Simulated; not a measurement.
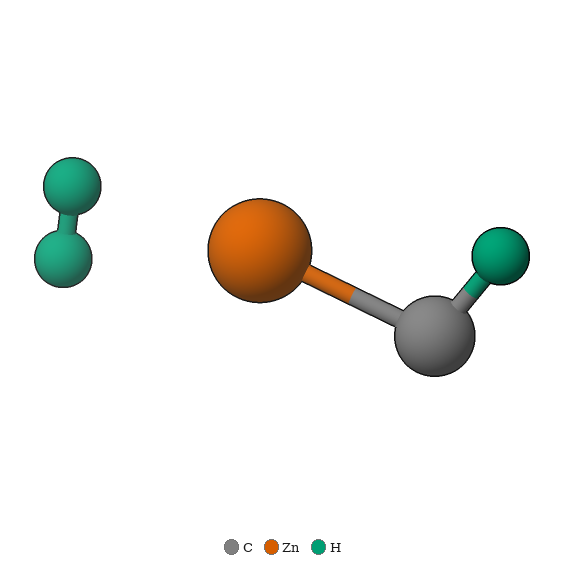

Charge +1, singlet. The geometry was computed by an optimisation with PBE0-D4/def2-TZVP. No frequency run is at hand to confirm it as a minimum. Level of theory: RKS PBE0-D4/def2-TZVPP.

### Give the HOMO energy (Kohn–Sham orbital) at this level.

−12.80 eV.

### Give the LUMO energy (Kohn–Sham orbital) at this level.

−9.60 eV.

Timing: the PBE0-D4/def2-TZVPP run behind this (5 atoms in its input) took 0.75 s of wall time on 2 threads of Intel Xeon 6975P-C. The host was shared with other jobs. The program was a development build.
